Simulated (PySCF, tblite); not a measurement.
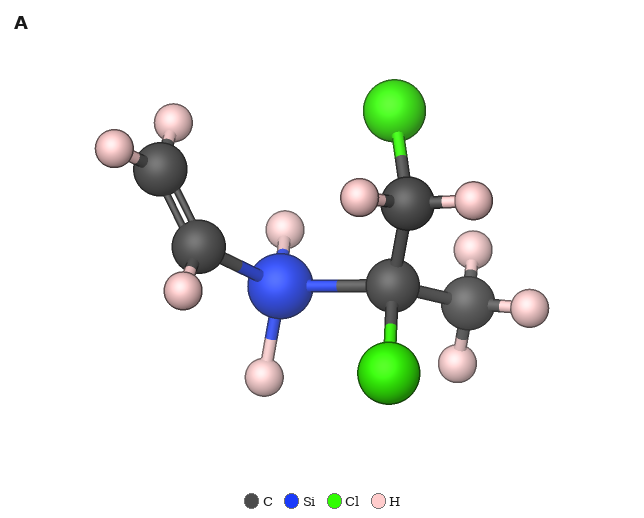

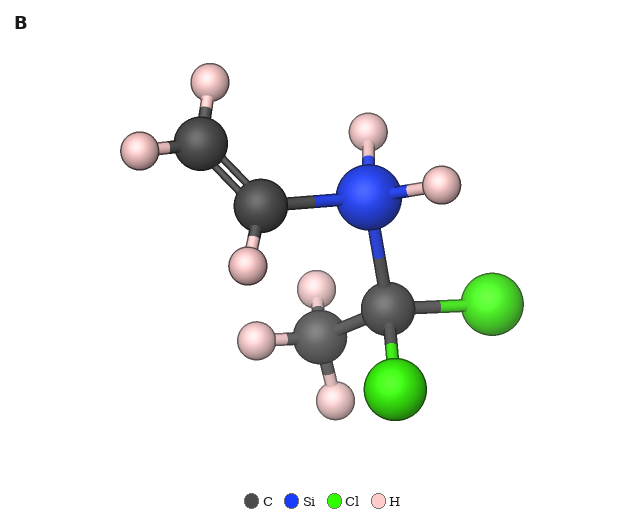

Two related species, optimised with GFN2-xTB; properties computed with PySCF 2.14.0. Both: charge 0, singlet.

Identify both.

Answer. A is C5H10Cl2Si (C=C[SiH2][C@](C)(Cl)CCl), B is C4H8Cl2Si (C=C[SiH2]C(C)(Cl)Cl).

Compare them. With PBE0/pcSseg-1: dipole moment (D), HOMO–LUMO gap (eV), HOMO energy (Kohn–Sham orbital) (eV), shielding of Si (ppm), Hirshfeld charge of Si (e), IAO charge of Si (e). With GFN2-xTB: mean Si–C length (Å), mean Si–H length (Å).

```
                            quantity      A      B
                   dipole moment (D)   0.38   2.82
                  HOMO–LUMO gap (eV)   7.30   7.15
HOMO energy (Kohn–Sham orbital) (eV)  −7.88  −7.96
               shielding of Si (ppm)  379.2  374.9
          Hirshfeld charge of Si (e)   0.31   0.31
                IAO charge of Si (e)   0.74   0.77
                mean Si–C length (Å)  1.905  1.906
                mean Si–H length (Å)  1.463  1.462
```

Each is one conformer, and GFN2-xTB frequency runs at these geometries show minima.

The geometry is semi-empirical. Around Si such bond lengths and angles can be off by a tenth of an ångström or more and by several degrees, and values that hang on the shape move with them.

Wall-clock times with 15 to 18 atoms in the input: PBE0/pcSseg-1 NMR shielding in PySCF (2 runs), 24 to 36 s each. They ran on one thread of Arm Neoverse V1. Each time covers all that its run computed. The hosts were shared with other jobs, which can slow a run.
